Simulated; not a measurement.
**H₄O₃Si···H₂O: density, localisation and related maps**

The calculation's input:

```
crystal:
  periodic: [false, false, false]
  atoms:
    - { symbol: Si, position_ang: [-0.19158, -0.068024, 0.079315] }
    - { symbol: H, position_ang: [-0.293937, -0.009212, 1.542766] }
    - { symbol: O, position_ang: [1.421922, -0.149151, -0.32547] }
    - { symbol: H, position_ang: [1.622151, -0.848132, -0.958558] }
    - { symbol: O, position_ang: [-0.964627, 1.183257, -0.656671] }
    - { symbol: H, position_ang: [-1.635031, 0.907638, -1.289356] }
    - { symbol: O, position_ang: [-0.887858, -1.472629, -0.487469] }
    - { symbol: H, position_ang: [-1.218765, -2.09057, 0.170553] }
    - { symbol: O, position_ang: [1.384225, 1.903303, 1.467927] }
    - { symbol: H, position_ang: [1.982883, 1.44966, 0.857445] }
    - { symbol: H, position_ang: [1.072317, 1.164062, 2.034019] }
basis:
  gaussian: { orbitals: def2-SVP }
hamiltonian:
  xc: pbe0
relax:
  f_tol: 0.03
  max_steps: 50
output:
  orbitals: {}
```

Launched as:

```sh
dft run input.yaml --threads 2 --pin off --max-ram 3072MiB --backend cpu --events-out ev --progress --plain --runs-dir out
```

The fields are those of the run's last geometry, not of the input's.

Computed with an electronic-structure code, RKS PBE0/def2-SVP.

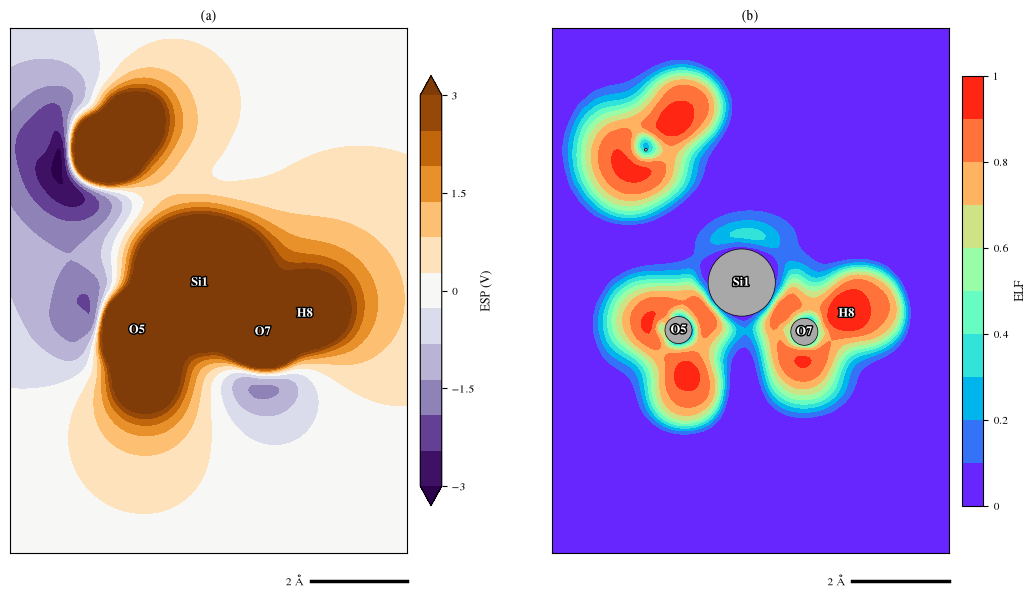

Figure 1. (a) molecular electrostatic potential; (b) electron localisation function on the plane of atoms O5, Si1 and O7. Grey discs cover the atomic cores in the ELF map.

**Describe what can be read from this map.**

- The section cuts through Si, O and H sites.
- Si–O (1.65 Å): the ELF peaks at about 0.85 between the atoms, as expected for a polar covalent bond.
- O–H (0.96 Å): the ELF climbs to about 1 towards the hydrogen, as it does in any bond to H (a covalent bond by its length).
- The ELF also peaks beside O7, O5 and O9, away from the bonds: lone-pair regions.
- Outside the dense part of the complex the potential is most negative (−3.1 V) near O9, which lies off the plane.

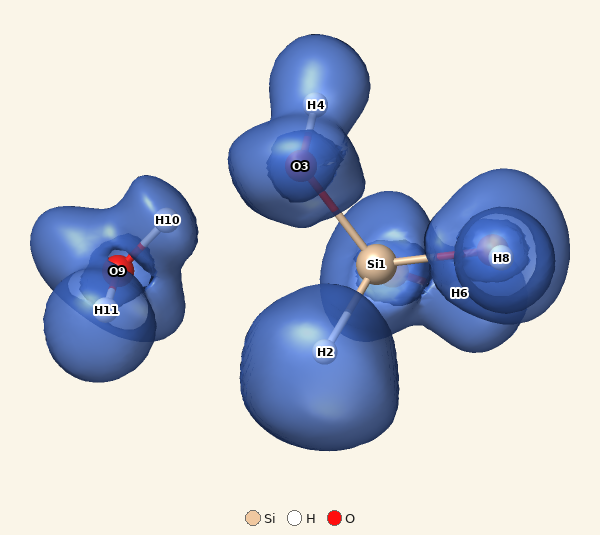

Figure 2. Isosurface of the ELF at 0.75 (blue), seen from one side. Core shells and regions of very low density are left out.

**Identify the bonds, lone pairs and shells in this picture.**

The ELF exceeds this value in one region around a hydrogen nucleus and four joined regions spread over several atoms (H, O), in which their bonds and any lone pairs are merged. Profiles from the grid: O3···H10 (1.95 Å): the ELF dips to about 0.10 between them; by its geometry a hydrogen bond between the two molecules, with no shared pair.

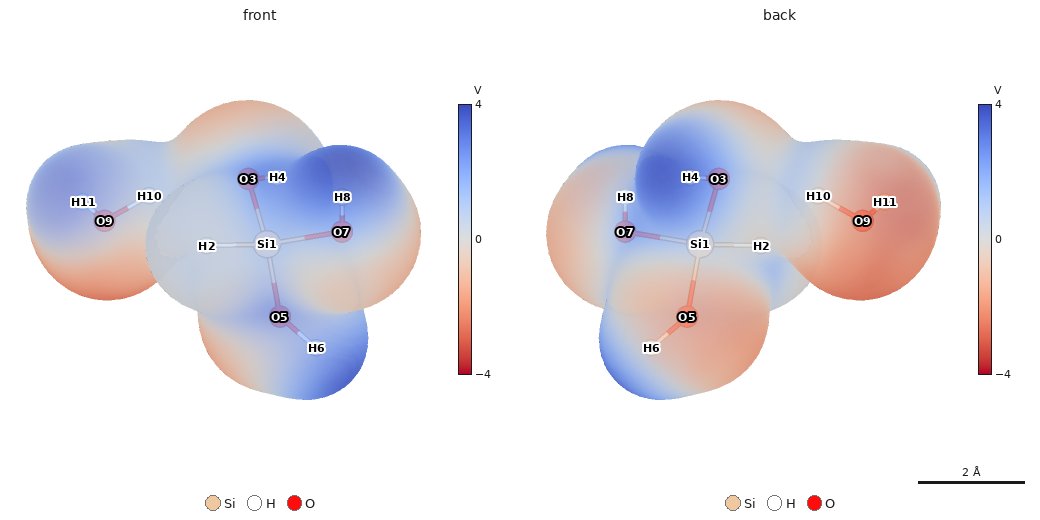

Figure 3. The electrostatic potential painted on the density surface at 0.004 e/bohr³, seen from the front and from behind; the colour scale runs from red (negative) to blue (positive).

**Describe the electrostatic potential map.**

The most negative region (about −2.6 V) lies over O9, the most positive (about +3.6 V) over H4 and H8. O9 is a likely acceptor of a hydrogen bond.

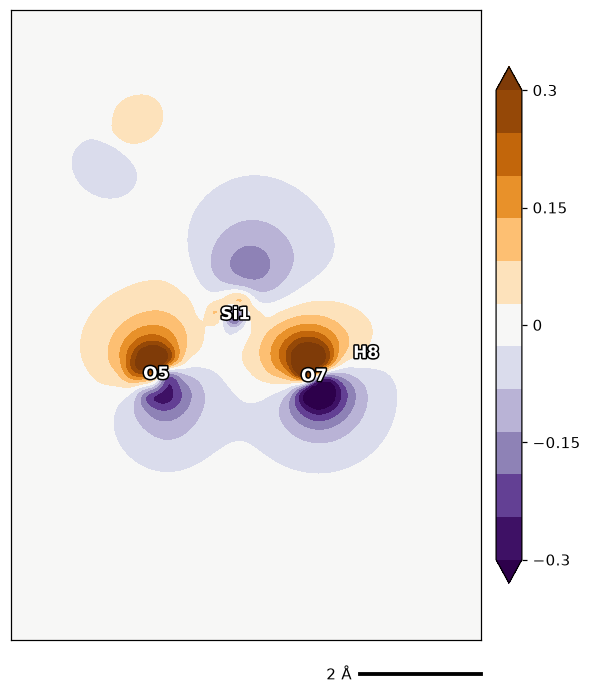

Figure 4. The HOMO−1 on the plane of atoms O5, Si1 and O7 (values in Å⁻³ᐟ²; the overall sign is arbitrary).

**What is the character of this orbital?**

It lies mainly on O5 (about 45 %), H2 (about 15 %), Si1 (about 15 %), O3 (about 10 %) and O7 (about 10 %). Its energy is −9.09 eV.

Run time: a run of the PBE0/def2-SVP relaxation behind this (11 atoms in its input) took 41 s of wall time on 2 threads of Arm Neoverse V1, with a peak memory of 0.22 GiB. The host was shared with other jobs. The program was a development build.
